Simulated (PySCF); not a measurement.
C$_{4}$H$_{9}$BrOSi (SMILES Br[C@H]1CC[SiH2]OC1)

```json
{"atom": "Br", "x (Å)": "2.6157", "y (Å)": "-1.6909", "z (Å)": "-0.5273"}
{"atom": "C", "x (Å)": "1.0186", "y (Å)": "-0.5609", "z (Å)": "-0.5853"}
{"atom": "C", "x (Å)": "-0.1244", "y (Å)": "-1.2392", "z (Å)": "0.1525"}
{"atom": "C", "x (Å)": "-1.4381", "y (Å)": "-0.4833", "z (Å)": "-0.0664"}
{"atom": "Si", "x (Å)": "-1.1850", "y (Å)": "1.3535", "z (Å)": "0.3787"}
{"atom": "O", "x (Å)": "0.3415", "y (Å)": "1.6973", "z (Å)": "-0.0801"}
{"atom": "C", "x (Å)": "1.3966", "y (Å)": "0.7893", "z (Å)": "0.0101"}
{"atom": "H", "x (Å)": "0.7742", "y (Å)": "-0.4426", "z (Å)": "-1.6441"}
{"atom": "H", "x (Å)": "-0.2228", "y (Å)": "-2.2704", "z (Å)": "-0.2011"}
{"atom": "H", "x (Å)": "0.1128", "y (Å)": "-1.2781", "z (Å)": "1.2200"}
{"atom": "H", "x (Å)": "-2.2207", "y (Å)": "-0.9605", "z (Å)": "0.5218"}
{"atom": "H", "x (Å)": "-1.7309", "y (Å)": "-0.5849", "z (Å)": "-1.1135"}
{"atom": "H", "x (Å)": "-1.9416", "y (Å)": "2.2905", "z (Å)": "-0.4311"}
{"atom": "H", "x (Å)": "-1.3397", "y (Å)": "1.5129", "z (Å)": "1.8279"}
{"atom": "H", "x (Å)": "1.6908", "y (Å)": "0.6565", "z (Å)": "1.0599"}
{"atom": "H", "x (Å)": "2.2453", "y (Å)": "1.2198", "z (Å)": "-0.5336"}
```

Geometry: GFN2-xTB.

Theory: PySCF 2.14.0, PBE/pcSseg-1 Br:x2c-TZVPall-2c, SCF density, gas phase, X2C.

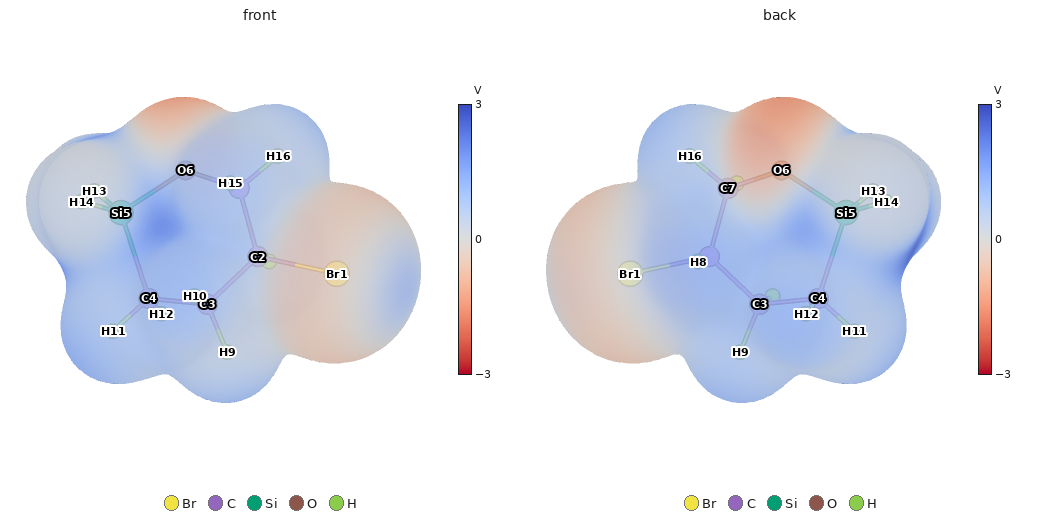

Figure 1. The electrostatic potential painted on the density surface at 0.004 e/bohr³, seen from the front and from behind; the colour scale runs from red (negative) to blue (positive).

**Which sites attract a positive test charge, and which a negative one?**

A positive charge is drawn to the negative regions and a negative charge to the positive ones. The most negative region (about −1.4 V) lies over O6, the most positive (about +2.2 V) over Si5. Br1 shows a σ-hole: about +1.0 V at the tip opposite its bond, against about −0.5 V on its flanks. O6 is the likeliest acceptor of a hydrogen bond.

**How polar is the molecule by this calculation?**

Its dipole moment is 1.74 D.

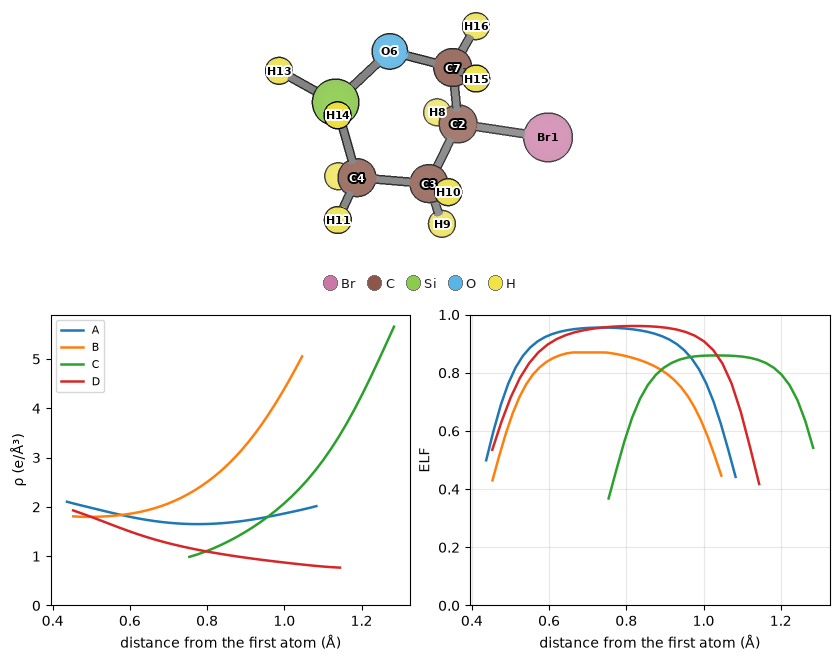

Figure 2. Electron density and electron localisation function along straight lines between neighbouring atoms. The curves leave out the atomic cores. The structure is drawn too.

**Which curve belongs to which contact (C–C, C–O, C–Si and Si–O)? The first atom named is at distance zero.**

Curve A: C–C (1.52 Å): the density is about 1.7 e/Å³ at the midpoint; the ELF peaks at about 0.95 between the atoms, as expected for a covalent bond. Curve B: C–O (1.39 Å): the density is about 2.1 e/Å³ at the midpoint, with its minimum of 1.8 e/Å³ about 0.5 Å from C; the ELF peaks at about 0.85 between the atoms; a shared but strongly polarised pair. Curve C: Si–O (1.63 Å): ρ at the midpoint is about 1.2 e/Å³; the ELF peaks at about 0.85 between the atoms; a polar covalent bond. Curve D: C–Si (1.91 Å): ρ at the midpoint is about 0.91 e/Å³; the ELF peaks at about 0.95 between the atoms, as expected for a shared electron pair.

Time and hardware: the PBE/pcSseg-1 Br:x2c-TZVPall-2c NMR shielding run behind this (16 atoms in its input) took 57 s on one thread of Intel Xeon 6975P-C, with a peak memory of 1.1 GiB. The host was shared with other jobs, which can slow a run.
